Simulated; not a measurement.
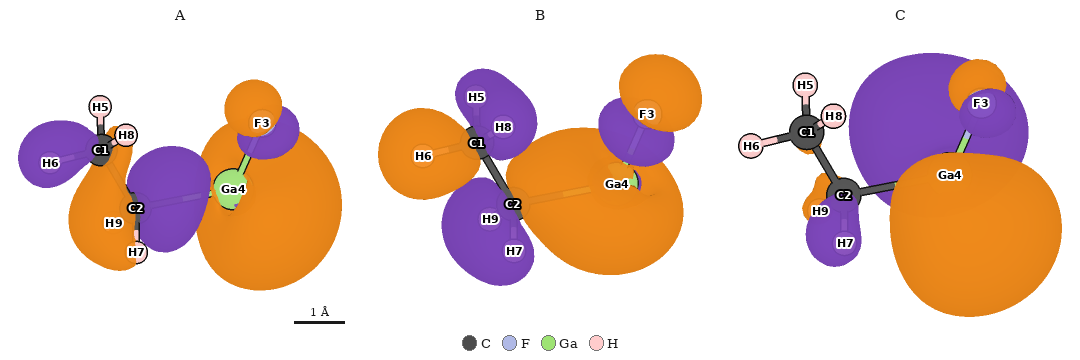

Figure. C2H5FGa (SMILES C[CH2][Ga][F]) (doublet). Three frontier orbitals at ±0.08 Å⁻³ᐟ² (orange and purple are the two phases), in no order.

Geometry: PBE0-D3(BJ)/pcseg-1.

Level of theory: isolated molecule in a Gaussian basis; Kohn-Sham density functional theory, functional PBE0.

```yaml
atoms:
  - { symbol: C, position_ang: [-0.3382, -0.4284, 0.4169] }
  - { symbol: C, position_ang: [1.1568, -0.4601, 0.1629] }
  - { symbol: F, position_ang: [0.2619, 1.0607, -2.4727] }
  - { symbol: Ga, position_ang: [1.6130, 0.1038, -1.7515] }
  - { symbol: H, position_ang: [-0.8743, -1.1614, -0.1973] }
  - { symbol: H, position_ang: [-0.5558, -0.6635, 1.4691] }
  - { symbol: H, position_ang: [1.7085, 0.2562, 0.7891] }
  - { symbol: H, position_ang: [-0.7702, 0.5541, 0.1970] }
  - { symbol: H, position_ang: [1.6051, -1.4480, 0.3263] }
```

Q: Order the three orbitals by energy and name them. All are α orbitals.

A: B is the HOMO−1 (α) (−9.09 eV). It lies mainly on Ga4 (about 30 %), C2 (about 20 %), F3 (about 20 %), C1 (about 10 %) and H6 (about 5 %). A is the HOMO (α) (−5.99 eV). By Hirshfeld shares it lies mainly on Ga4 (about 65 %), C2 (about 20 %) and F3 (about 5 %). C is the LUMO (α) (−1.39 eV). By Hirshfeld shares it lies mainly on Ga4 (about 85 %).

Q: What is the gap between the highest occupied and lowest empty α orbitals?

A: 4.60 eV between the orbital energies.

The run behind this (9 atoms in its input) needed 11 s of wall time on 2 threads of Arm Neoverse V1. The command was `dft run input.yaml --threads 2 --pin off --max-ram 4350MiB --events-out events.jsonl --progress --plain --runs-dir runs`. The host was shared, and the program was a development build.
